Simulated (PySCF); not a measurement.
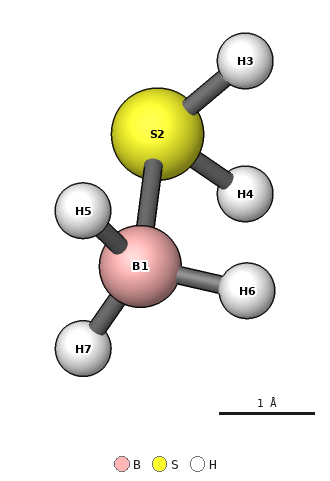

The structure (ball-and-stick view, seen at an oblique angle; atoms are numbered from 1 in the order of the input).

## Single-point calculation of BH5S

System: BH5S (B(H2S)H3).
Method: RPA/STO-6G, RHF (PySCF 2.14.0).

The geometry comes from this level: GFN2-xTB.

**Log**
```
converged SCF energy = -423.683457787137

WARN: Even tempered Gaussians are generated as DF auxbasis for  S H B

E(RPA) = -423.795932233362  E_corr = -0.11204013846612  E_hf = -423.683892094896
E = -423.7954979256 Eh
```

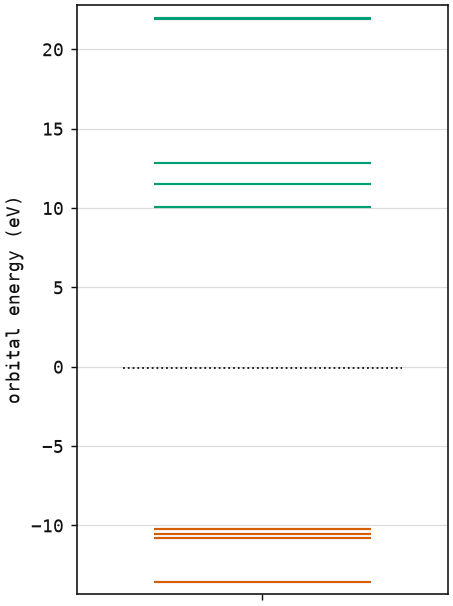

Orbital energies near the frontier (SCF reference); the dotted line parts filled from empty levels, and levels within 0.02 eV of each other stand side by side. Highest filled −10.23 eV, lowest empty 10.05 eV, 20.28 eV apart.

This output came from the following input.

**Input (input.py)**
```python
# B(H2S)H3
from pyscf import gto, scf
from pyscf.gw.rpa import RPA

molecule = gto.M(
    atom='start.xyz',
    verbose=3,
    charge=0,
    basis='sto-6g',
    max_memory=1860,
)

mf = scf.RHF(molecule)
mf.conv_tol = 1e-10
mf.kernel()
if not mf.converged:
    mf = mf.newton().run(mf.mo_coeff, mf.mo_occ)

rpa = RPA(mf, frozen=6)
rpa.kernel()
e_exx = mf.e_tot
e_tot = e_exx + rpa.e_corr
print('E = %.10f Eh' % e_tot)
```

**File start.xyz**
```
7
BH5S
B      0.127630    -0.217240    -0.817090
S      0.134050    -0.231310     1.222430
H      0.506250     1.037510     1.415020
H     -1.154430     0.067690     1.414850
H      1.280190    -0.216980    -1.075620
H     -0.453000     0.779570    -1.081760
H     -0.440700    -1.219250    -1.077830
```

Launch command:
```bash
OMP_NUM_THREADS=1 python input.py
```

**Key numbers**

```csv
quantity,value
outcome,converged
total energy,−423.795498 hartree
SCF energy,−423.683458 hartree
correlation energy,−0.112040 hartree
basis functions,19
HOMO of the SCF reference,−10.23 eV
LUMO of the SCF reference,10.05 eV
hardware,"1 thread of Arm Neoverse V2, 24 GiB of memory available, shared host"
wall time,0.99 s
peak memory,0.12 GiB
```
